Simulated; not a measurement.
# A Sn vacancy in rutile SnO2, 71 atoms, charge −4

Aim: the barrier for an atom's jump, from a relaxed start and a climbing-image band; single points by other levels frame it (PBEsol and HSE06).

All numbers are computed with an electronic-structure code (PAW, plane waves).

## (1) The starting cell

71 atoms (23 Sn, 48 O); a = 9.538 Å, b = 9.538 Å, c = 9.636 Å, α = 90.00°, β = 90.00°, γ = 90.00°. All atoms were shaken off their sites by about 0.02 Å along each axis; atoms next to an added one may be pushed further to make room. Defect site 1: (0.500, 0.500, 0.333).

Plan of the steps: (2) PBEsol relaxation at the single k point (¼, ¼, ¼), on 1 × NVIDIA GB300 Max-Q with 8 threads of Arm Neoverse-V2; (3) HSE06 single point at the single k point (¼, ¼, ¼), on 1 × NVIDIA GB300 Max-Q with 8 threads of Arm Neoverse-V2; (4) PBEsol band at the single k point (¼, ¼, ¼), on 1 × NVIDIA GB300 Max-Q with 8 threads of Arm Neoverse-V2; (5) HSE06 single point at the single k point (¼, ¼, ¼), on 1 × NVIDIA GB300 Max-Q with 8 threads of Arm Neoverse-V2.

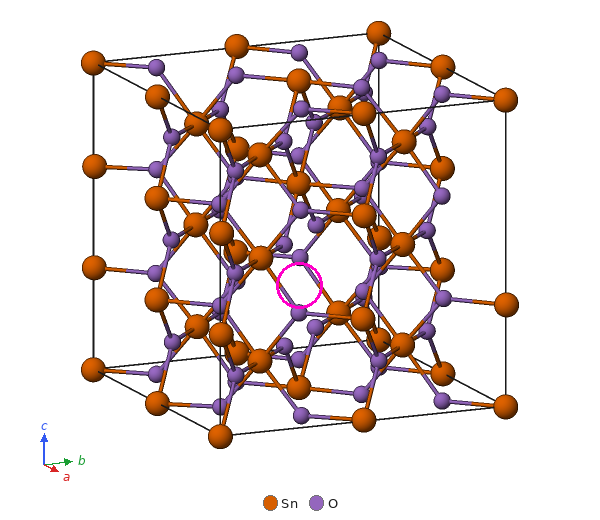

Start, viewed slightly off an axis; tin orange, oxygen purple. Rings mark the defect. Atoms on faces are repeated.

## (2) PBEsol relaxation in the fixed cell

Contents of in.yaml:

```yaml
crystal:
  lattice:
    - [9.538092, 0.000000, 0.000000]
    - [0.000000, 9.538092, 0.000000]
    - [0.000000, 0.000000, 9.636303]
  atoms:
    - { symbol: Sn, position: [0.999782, 0.000051, 0.998114] }
    - { symbol: Sn, position: [0.001502, 0.002267, 0.330871] }
    - { symbol: Sn, position: [0.000188, 0.004385, 0.660575] }
    - { symbol: Sn, position: [0.999854, 0.502962, 0.003278] }
    - { symbol: Sn, position: [0.997343, 0.500561, 0.332435] }
    - { symbol: Sn, position: [0.003803, 0.502471, 0.670586] }
    - { symbol: Sn, position: [0.498067, 0.002963, 0.996277] }
    - { symbol: Sn, position: [0.501460, 0.999757, 0.335316] }
    - { symbol: Sn, position: [0.500867, 0.000100, 0.666507] }
    - { symbol: Sn, position: [0.500972, 0.497578, 0.000892] }
    - { symbol: Sn, position: [0.503222, 0.495584, 0.667152] }
    - { symbol: Sn, position: [0.250117, 0.252287, 0.168706] }
    - { symbol: Sn, position: [0.250708, 0.247198, 0.501377] }
    - { symbol: Sn, position: [0.251281, 0.250036, 0.830136] }
    - { symbol: Sn, position: [0.248508, 0.748942, 0.164593] }
    - { symbol: Sn, position: [0.246359, 0.748654, 0.498483] }
    - { symbol: Sn, position: [0.252782, 0.751376, 0.834179] }
    - { symbol: Sn, position: [0.749777, 0.249633, 0.165540] }
    - { symbol: Sn, position: [0.751182, 0.252332, 0.501261] }
    - { symbol: Sn, position: [0.746687, 0.250909, 0.837468] }
    - { symbol: Sn, position: [0.751032, 0.749316, 0.169922] }
    - { symbol: Sn, position: [0.749748, 0.750425, 0.497401] }
    - { symbol: Sn, position: [0.748386, 0.756241, 0.831382] }
    - { symbol: O, position: [0.152896, 0.153010, 0.001868] }
    - { symbol: O, position: [0.151604, 0.151118, 0.330655] }
    - { symbol: O, position: [0.154288, 0.153843, 0.669647] }
    - { symbol: O, position: [0.152768, 0.653402, 0.001349] }
    - { symbol: O, position: [0.153871, 0.655490, 0.333953] }
    - { symbol: O, position: [0.152899, 0.652028, 0.665608] }
    - { symbol: O, position: [0.652258, 0.156184, 0.004390] }
    - { symbol: O, position: [0.657524, 0.153076, 0.335385] }
    - { symbol: O, position: [0.655111, 0.151401, 0.666363] }
    - { symbol: O, position: [0.649597, 0.650871, 0.996434] }
    - { symbol: O, position: [0.654081, 0.655817, 0.333208] }
    - { symbol: O, position: [0.650300, 0.653518, 0.668058] }
    - { symbol: O, position: [0.347368, 0.345861, 0.000575] }
    - { symbol: O, position: [0.349638, 0.347287, 0.330118] }
    - { symbol: O, position: [0.343667, 0.346515, 0.667731] }
    - { symbol: O, position: [0.345766, 0.847340, 0.000133] }
    - { symbol: O, position: [0.349776, 0.848204, 0.328533] }
    - { symbol: O, position: [0.345502, 0.847392, 0.668711] }
    - { symbol: O, position: [0.846728, 0.352305, 0.998982] }
    - { symbol: O, position: [0.841942, 0.346007, 0.333737] }
    - { symbol: O, position: [0.849160, 0.349021, 0.669875] }
    - { symbol: O, position: [0.844733, 0.846533, 0.998520] }
    - { symbol: O, position: [0.851503, 0.848311, 0.333984] }
    - { symbol: O, position: [0.847024, 0.844383, 0.667352] }
    - { symbol: O, position: [0.093257, 0.404846, 0.167010] }
    - { symbol: O, position: [0.095119, 0.401294, 0.500979] }
    - { symbol: O, position: [0.098398, 0.401046, 0.829331] }
    - { symbol: O, position: [0.096418, 0.905143, 0.165771] }
    - { symbol: O, position: [0.095904, 0.900970, 0.497686] }
    - { symbol: O, position: [0.097813, 0.905651, 0.835386] }
    - { symbol: O, position: [0.595755, 0.405006, 0.165736] }
    - { symbol: O, position: [0.598682, 0.402142, 0.497687] }
    - { symbol: O, position: [0.592388, 0.403869, 0.833046] }
    - { symbol: O, position: [0.596337, 0.904020, 0.166620] }
    - { symbol: O, position: [0.598228, 0.903215, 0.495336] }
    - { symbol: O, position: [0.597550, 0.905640, 0.833341] }
    - { symbol: O, position: [0.405114, 0.096828, 0.167240] }
    - { symbol: O, position: [0.401745, 0.094246, 0.499782] }
    - { symbol: O, position: [0.402220, 0.095568, 0.834828] }
    - { symbol: O, position: [0.402133, 0.598924, 0.165665] }
    - { symbol: O, position: [0.403926, 0.601085, 0.499871] }
    - { symbol: O, position: [0.400701, 0.595358, 0.834226] }
    - { symbol: O, position: [0.901970, 0.097379, 0.167838] }
    - { symbol: O, position: [0.900217, 0.096254, 0.501077] }
    - { symbol: O, position: [0.902972, 0.095613, 0.834328] }
    - { symbol: O, position: [0.903632, 0.598069, 0.167201] }
    - { symbol: O, position: [0.904553, 0.594772, 0.500598] }
    - { symbol: O, position: [0.899912, 0.598107, 0.832124] }
  symmetry: { detect: false }
kpoints:
  mp_grid: { grid: [1, 1, 1], shift: [0.25, 0.25, 0.25] }
hamiltonian:
  xc: pbesol
total_charge: -4
scf:
  occupations: { method: fermi_dirac, width: 0.01 }
relax:
  f_tol: 0.03
  max_steps: 80
  escape_saddle: false
  adjacent_minimum: "off"
output:
  forces: true
  eigenvalues: true
  populations: true
  charged_corrections: { epsilon: 12 }
```

Launch:

```bash
$ dft run in.yaml --threads 8 --pin off --max-ram 118750MiB --runs-dir r --events-out ev --progress --plain --backend cuda --devices 0,
```

From the report of the run (the log itself wasn't saved):

```tsv
item	value
plane waves	17113
k points	1
bands	378
electrons	614
SCF iterations of the last step	7
free energy (eV)	-163719.4489
E at zero smearing (eV)	-163719.4489
Fermi energy (eV)	9.886
largest force (eV/Å)	0.009 on atom 11
monopole term (eV)	2.846
```

Run time: 5.9 s. Hardware: 1 × NVIDIA GB300 Max-Q with 8 threads of Arm Neoverse-V2, shared host; peak host memory 1.8 GiB.

Recorded steps of the relaxation:

```tsv
accepted step	energy change (eV)	largest force component (eV/Å)	SCF cycles
1	0.000	4.278	9
2	-2.765	0.822	7
3	-2.980	0.087	9
4	-2.986	0.009	7
```

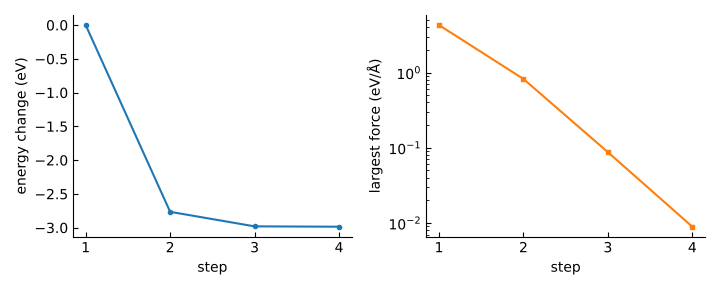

Energy and largest force component along the relaxation.

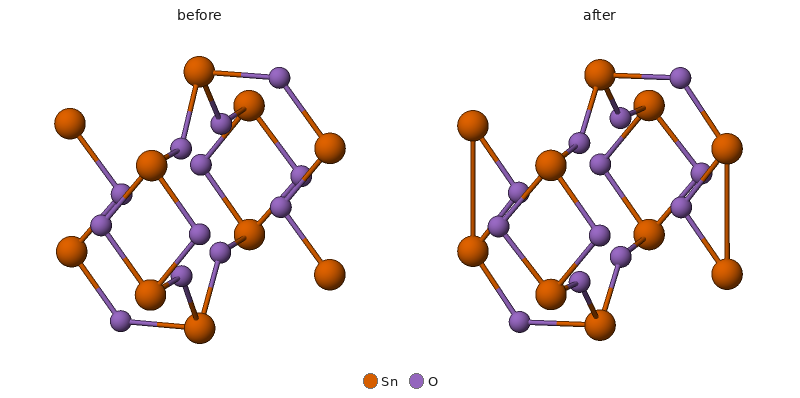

Close-up of the defect before (left) and after (right) the relaxation.

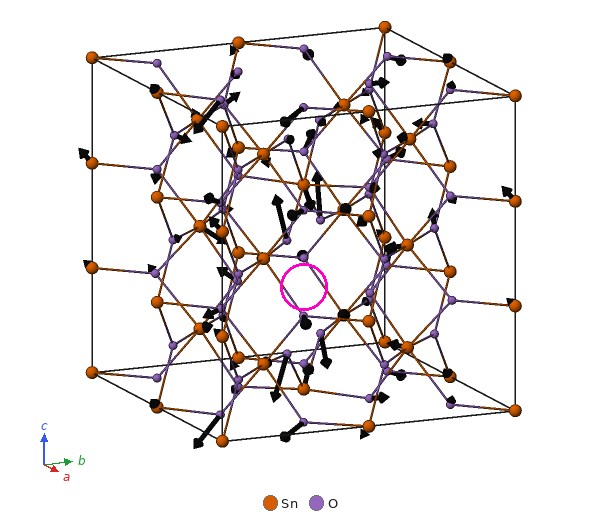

The relaxed cell; black arrows show the larger shifts of the atoms, drawn 10 times longer.

Distances from the vacant site:

```tsv
atom	before (Å)	after (Å)	own shift (Å)
O37	2.044	2.112	0.078
O34	2.090	2.115	0.026
O55	2.065	2.220	0.162
O54	2.065	2.221	0.157
O64	2.084	2.225	0.148
O63	2.091	2.226	0.137
Sn11	3.217	3.128	0.105
Sn10	3.204	3.130	0.079
```

Spacing of the frontier levels at the single k point (¼, ¼, ¼): 1.80 eV (8.986 to 10.787 eV). This point lies off Γ, so the spacing can exceed the gap by much.

## (3) HSE06 single point

Contents of in.yaml:

```yaml
crystal:
  lattice:
    - [9.538092, 0.000000, 0.000000]
    - [0.000000, 9.538092, 0.000000]
    - [0.000000, 0.000000, 9.636303]
  atoms:
    - { symbol: Sn, position: [0.999833, 0.000419, 0.000723] }
    - { symbol: Sn, position: [0.999777, 0.000411, 0.333241] }
    - { symbol: Sn, position: [0.999809, 0.000400, 0.665740] }
    - { symbol: Sn, position: [0.999882, 0.500431, 0.999563] }
    - { symbol: Sn, position: [0.999827, 0.500452, 0.333243] }
    - { symbol: Sn, position: [0.999874, 0.500423, 0.666924] }
    - { symbol: Sn, position: [0.499875, 0.000409, 0.999565] }
    - { symbol: Sn, position: [0.499828, 0.000432, 0.333249] }
    - { symbol: Sn, position: [0.499844, 0.000404, 0.666938] }
    - { symbol: Sn, position: [0.499886, 0.500499, 0.008525] }
    - { symbol: Sn, position: [0.499753, 0.500353, 0.657951] }
    - { symbol: Sn, position: [0.254592, 0.255157, 0.170647] }
    - { symbol: Sn, position: [0.254532, 0.255077, 0.496051] }
    - { symbol: Sn, position: [0.249090, 0.249634, 0.833357] }
    - { symbol: Sn, position: [0.253287, 0.747071, 0.165861] }
    - { symbol: Sn, position: [0.253235, 0.746992, 0.500634] }
    - { symbol: Sn, position: [0.252112, 0.748174, 0.833251] }
    - { symbol: Sn, position: [0.746459, 0.253883, 0.165849] }
    - { symbol: Sn, position: [0.746385, 0.253830, 0.500634] }
    - { symbol: Sn, position: [0.747562, 0.252701, 0.833235] }
    - { symbol: Sn, position: [0.745071, 0.745641, 0.170440] }
    - { symbol: Sn, position: [0.745029, 0.745624, 0.495869] }
    - { symbol: Sn, position: [0.750653, 0.751180, 0.833137] }
    - { symbol: O, position: [0.153376, 0.153902, 0.001921] }
    - { symbol: O, position: [0.149346, 0.149981, 0.333287] }
    - { symbol: O, position: [0.153328, 0.153885, 0.664752] }
    - { symbol: O, position: [0.144214, 0.659530, 0.996577] }
    - { symbol: O, position: [0.146616, 0.658418, 0.333248] }
    - { symbol: O, position: [0.144043, 0.659670, 0.669963] }
    - { symbol: O, position: [0.658935, 0.144778, 0.996571] }
    - { symbol: O, position: [0.657817, 0.147199, 0.333207] }
    - { symbol: O, position: [0.659120, 0.144544, 0.669968] }
    - { symbol: O, position: [0.655146, 0.655585, 0.997748] }
    - { symbol: O, position: [0.656601, 0.656982, 0.333126] }
    - { symbol: O, position: [0.655025, 0.655500, 0.668538] }
    - { symbol: O, position: [0.344637, 0.345315, 0.998009] }
    - { symbol: O, position: [0.343150, 0.343659, 0.333407] }
    - { symbol: O, position: [0.344596, 0.345191, 0.668707] }
    - { symbol: O, position: [0.340537, 0.856352, 0.996515] }
    - { symbol: O, position: [0.341805, 0.853722, 0.333271] }
    - { symbol: O, position: [0.340698, 0.856131, 0.669930] }
    - { symbol: O, position: [0.855714, 0.341180, 0.996510] }
    - { symbol: O, position: [0.853028, 0.342488, 0.333254] }
    - { symbol: O, position: [0.855500, 0.341347, 0.669914] }
    - { symbol: O, position: [0.846324, 0.846950, 0.001760] }
    - { symbol: O, position: [0.850191, 0.850870, 0.333182] }
    - { symbol: O, position: [0.846280, 0.846920, 0.664529] }
    - { symbol: O, position: [0.096163, 0.404824, 0.165436] }
    - { symbol: O, position: [0.096070, 0.404751, 0.501099] }
    - { symbol: O, position: [0.099708, 0.406284, 0.833246] }
    - { symbol: O, position: [0.097844, 0.902348, 0.165289] }
    - { symbol: O, position: [0.097846, 0.902357, 0.501189] }
    - { symbol: O, position: [0.096086, 0.904073, 0.833224] }
    - { symbol: O, position: [0.603099, 0.397600, 0.153173] }
    - { symbol: O, position: [0.602547, 0.397067, 0.513264] }
    - { symbol: O, position: [0.595789, 0.404452, 0.833244] }
    - { symbol: O, position: [0.595449, 0.904132, 0.165393] }
    - { symbol: O, position: [0.595447, 0.904116, 0.501079] }
    - { symbol: O, position: [0.593974, 0.900549, 0.833239] }
    - { symbol: O, position: [0.404237, 0.096706, 0.165397] }
    - { symbol: O, position: [0.404179, 0.096624, 0.501142] }
    - { symbol: O, position: [0.405756, 0.100277, 0.833266] }
    - { symbol: O, position: [0.397126, 0.603822, 0.153222] }
    - { symbol: O, position: [0.396718, 0.603385, 0.513259] }
    - { symbol: O, position: [0.403892, 0.596411, 0.833243] }
    - { symbol: O, position: [0.901766, 0.098483, 0.165267] }
    - { symbol: O, position: [0.901801, 0.098541, 0.501201] }
    - { symbol: O, position: [0.903517, 0.096722, 0.833238] }
    - { symbol: O, position: [0.903682, 0.596144, 0.165355] }
    - { symbol: O, position: [0.903566, 0.596051, 0.501100] }
    - { symbol: O, position: [0.900086, 0.594575, 0.833242] }
  symmetry: { detect: false }
kpoints:
  mp_grid: { grid: [1, 1, 1], shift: [0.25, 0.25, 0.25] }
hamiltonian:
  xc: hse06
total_charge: -4
scf:
  occupations: { method: fermi_dirac, width: 0.01 }
output:
  forces: true
  eigenvalues: true
  populations: true
  charged_corrections: { epsilon: 12 }
  eigenstates: { kpoints: [[0.25, 0.25, 0.25]], e_range: [-6.0, 6.0], localisation: true }
```

Launch:

```bash
$ dft run in.yaml --threads 8 --pin off --max-ram 118750MiB --runs-dir r --events-out ev --progress --plain --backend cuda --devices 0,
```

Only the run's report was kept, not its log:

```tsv
item	value
plane waves	17113
k points	1
bands	378
electrons	614
SCF iterations	22
outer exchange loops	3
free energy (eV)	-165830.2617
E at zero smearing (eV)	-165830.2617
Fermi energy (eV)	9.647
largest force (eV/Å)	0.580 on atom 34
monopole term (eV)	2.846
```

Run time: 26 s. Hardware: 1 × NVIDIA GB300 Max-Q with 8 threads of Arm Neoverse-V2, shared host; peak host memory 3.5 GiB.

At the single k point (¼, ¼, ¼) the filled levels end at 7.952 eV and the empty ones begin at 11.341 eV, a spacing of 3.39 eV. This point lies off Γ, so the spacing can exceed the gap by much.

The states next to the gap (eigenstates.tsv), from the top filled level:

```tsv
level (eV)	spin	filling	atoms sharing it	main element	its share	largest atom
-0.35	both	2.00	7.1	O	0.96	O63 (0.19)
-0.22	both	2.00	10.0	O	0.94	O37 (0.16)
-0.19	both	2.00	5.9	O	0.97	O54 (0.21)
-0.16	both	2.00	9.9	O	0.96	O55 (0.14)
-0.14	both	2.00	11.0	O	0.95	O34 (0.14)
-0.02	both	2.00	8.6	O	0.97	O55 (0.14)
0.00	both	2.00	7.9	O	0.96	O55 (0.17)
3.39	both	0.00	67.4	O	0.60	–
```

The largest force by HSE06 is 0.58 eV/Å, on O34: the geometry is not this level's minimum.

## (4) The band

in.yaml: that of step 3 with these lines changed.

```diff
@@ -81,3 +81,3 @@
 hamiltonian:
-  xc: hse06
+  xc: pbesol
 total_charge: -4
@@ -85,7 +85,78 @@
   occupations: { method: fermi_dirac, width: 0.01 }
-output:
-  forces: true
-  eigenvalues: true
-  populations: true
-  charged_corrections: { epsilon: 12 }
-  eigenstates: { kpoints: [[0.25, 0.25, 0.25]], e_range: [-6.0, 6.0], localisation: true }
+neb:
+  images: 5
+  f_tol: 0.06
+  max_iterations: 90
+  relax_end_points: true
+  final_atoms:
+    - { symbol: Sn, position: [0.999833, 0.000419, 0.000723] }
+    - { symbol: Sn, position: [0.999777, 0.000411, 0.333241] }
+    - { symbol: Sn, position: [0.999809, 0.000400, 0.665740] }
+    - { symbol: Sn, position: [0.999882, 0.500431, 0.999563] }
+    - { symbol: Sn, position: [0.999827, 0.500452, 0.333243] }
+    - { symbol: Sn, position: [0.999874, 0.500423, 0.666924] }
+    - { symbol: Sn, position: [0.499875, 0.000409, 0.999565] }
+    - { symbol: Sn, position: [0.499828, 0.000432, 0.333249] }
+    - { symbol: Sn, position: [0.499844, 0.000404, 0.666938] }
+    - { symbol: Sn, position: [0.499886, 0.500499, 0.008525] }
+    - { symbol: Sn, position: [0.500000, 0.500000, 0.333330] }
+    - { symbol: Sn, position: [0.254592, 0.255157, 0.170647] }
+    - { symbol: Sn, position: [0.254532, 0.255077, 0.496051] }
+    - { symbol: Sn, position: [0.249090, 0.249634, 0.833357] }
+    - { symbol: Sn, position: [0.253287, 0.747071, 0.165861] }
+    - { symbol: Sn, position: [0.253235, 0.746992, 0.500634] }
+    - { symbol: Sn, position: [0.252112, 0.748174, 0.833251] }
+    - { symbol: Sn, position: [0.746459, 0.253883, 0.165849] }
+    - { symbol: Sn, position: [0.746385, 0.253830, 0.500634] }
+    - { symbol: Sn, position: [0.747562, 0.252701, 0.833235] }
+    - { symbol: Sn, position: [0.745071, 0.745641, 0.170440] }
+    - { symbol: Sn, position: [0.745029, 0.745624, 0.495869] }
+    - { symbol: Sn, position: [0.750653, 0.751180, 0.833137] }
+    - { symbol: O, position: [0.153376, 0.153902, 0.001921] }
+    - { symbol: O, position: [0.149346, 0.149981, 0.333287] }
+    - { symbol: O, position: [0.153328, 0.153885, 0.664752] }
+    - { symbol: O, position: [0.144214, 0.659530, 0.996577] }
+    - { symbol: O, position: [0.146616, 0.658418, 0.333248] }
+    - { symbol: O, position: [0.144043, 0.659670, 0.669963] }
+    - { symbol: O, position: [0.658935, 0.144778, 0.996571] }
+    - { symbol: O, position: [0.657817, 0.147199, 0.333207] }
+    - { symbol: O, position: [0.659120, 0.144544, 0.669968] }
+    - { symbol: O, position: [0.655146, 0.655585, 0.997748] }
+    - { symbol: O, position: [0.656601, 0.656982, 0.333126] }
+    - { symbol: O, position: [0.655025, 0.655500, 0.668538] }
+    - { symbol: O, position: [0.344637, 0.345315, 0.998009] }
+    - { symbol: O, position: [0.343150, 0.343659, 0.333407] }
+    - { symbol: O, position: [0.344596, 0.345191, 0.668707] }
+    - { symbol: O, position: [0.340537, 0.856352, 0.996515] }
+    - { symbol: O, position: [0.341805, 0.853722, 0.333271] }
+    - { symbol: O, position: [0.340698, 0.856131, 0.669930] }
+    - { symbol: O, position: [0.855714, 0.341180, 0.996510] }
+    - { symbol: O, position: [0.853028, 0.342488, 0.333254] }
+    - { symbol: O, position: [0.855500, 0.341347, 0.669914] }
+    - { symbol: O, position: [0.846324, 0.846950, 0.001760] }
+    - { symbol: O, position: [0.850191, 0.850870, 0.333182] }
+    - { symbol: O, position: [0.846280, 0.846920, 0.664529] }
+    - { symbol: O, position: [0.096163, 0.404824, 0.165436] }
+    - { symbol: O, position: [0.096070, 0.404751, 0.501099] }
+    - { symbol: O, position: [0.099708, 0.406284, 0.833246] }
+    - { symbol: O, position: [0.097844, 0.902348, 0.165289] }
+    - { symbol: O, position: [0.097846, 0.902357, 0.501189] }
+    - { symbol: O, position: [0.096086, 0.904073, 0.833224] }
+    - { symbol: O, position: [0.603099, 0.397600, 0.153173] }
+    - { symbol: O, position: [0.602547, 0.397067, 0.513264] }
+    - { symbol: O, position: [0.595789, 0.404452, 0.833244] }
+    - { symbol: O, position: [0.595449, 0.904132, 0.165393] }
+    - { symbol: O, position: [0.595447, 0.904116, 0.501079] }
+    - { symbol: O, position: [0.593974, 0.900549, 0.833239] }
+    - { symbol: O, position: [0.404237, 0.096706, 0.165397] }
+    - { symbol: O, position: [0.404179, 0.096624, 0.501142] }
+    - { symbol: O, position: [0.405756, 0.100277, 0.833266] }
+    - { symbol: O, position: [0.397126, 0.603822, 0.153222] }
+    - { symbol: O, position: [0.396718, 0.603385, 0.513259] }
+    - { symbol: O, position: [0.403892, 0.596411, 0.833243] }
+    - { symbol: O, position: [0.901766, 0.098483, 0.165267] }
+    - { symbol: O, position: [0.901801, 0.098541, 0.501201] }
+    - { symbol: O, position: [0.903517, 0.096722, 0.833238] }
+    - { symbol: O, position: [0.903682, 0.596144, 0.165355] }
+    - { symbol: O, position: [0.903566, 0.596051, 0.501100] }
+    - { symbol: O, position: [0.900086, 0.594575, 0.833242] }
```

Launch:

```bash
$ dft run in.yaml --threads 8 --pin off --max-ram 118750MiB --runs-dir r --events-out ev --progress --plain --backend cuda --devices 0,
```

From the report of the run (the log itself wasn't saved):

```tsv
item	value
plane waves	17113
k points	1
bands	378
electrons	614
SCF iterations of the last step	7
free energy (eV)	-163716.6104
E at zero smearing (eV)	-163716.6104
Fermi energy (eV)	9.997
largest force (eV/Å)	0.084 on atom 13
```

It took 2.8 min on 1 × NVIDIA GB300 Max-Q with 8 threads of Arm Neoverse-V2, shared host; peak host memory 2.4 GiB.

The converged band, image by image:

```tsv
image	path (Å)	energy (eV)	Sn11: x	y	z (Å)
0	0.00	0.000	4.767	4.772	6.340
1	0.88	1.087	4.640	4.646	5.905
2	1.76	2.838	4.373	4.378	5.183
3	2.64	2.838	4.336	4.342	4.536
4	3.28	2.122	4.536	4.541	4.006
5	3.91	0.428	4.701	4.706	3.531
6	4.54	0.000	4.768	4.774	3.296
```

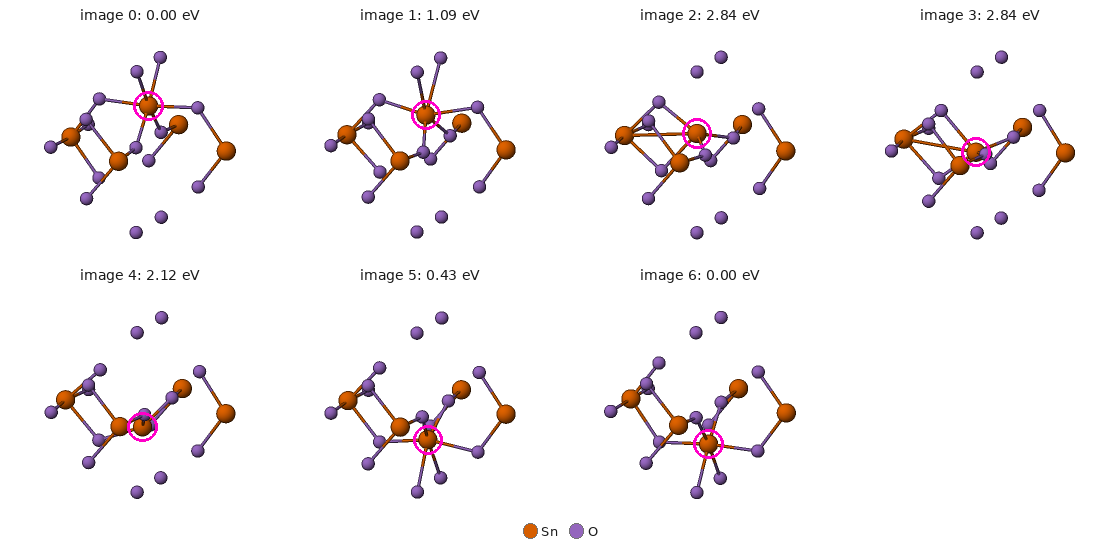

The atoms about the path in each image; Sn11 is ringed.

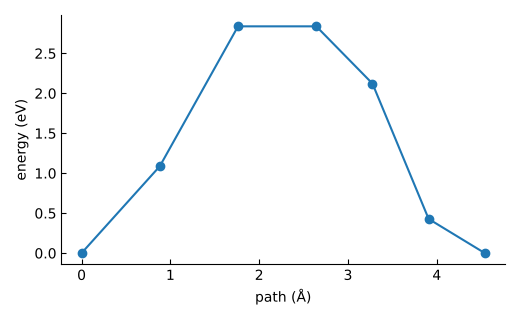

Energy along the path.

At the highest image the nearest atoms to Sn11 are O55 at 1.88 Å, O64 at 1.88 Å, O37 at 1.99 Å, O38 at 2.16 Å, O34 at 2.99 Å.

The barrier read from these images is 2.84 eV, at the single k point (¼, ¼, ¼) in a cell of 71 atoms.

(Part 1 of 2 ends here.)
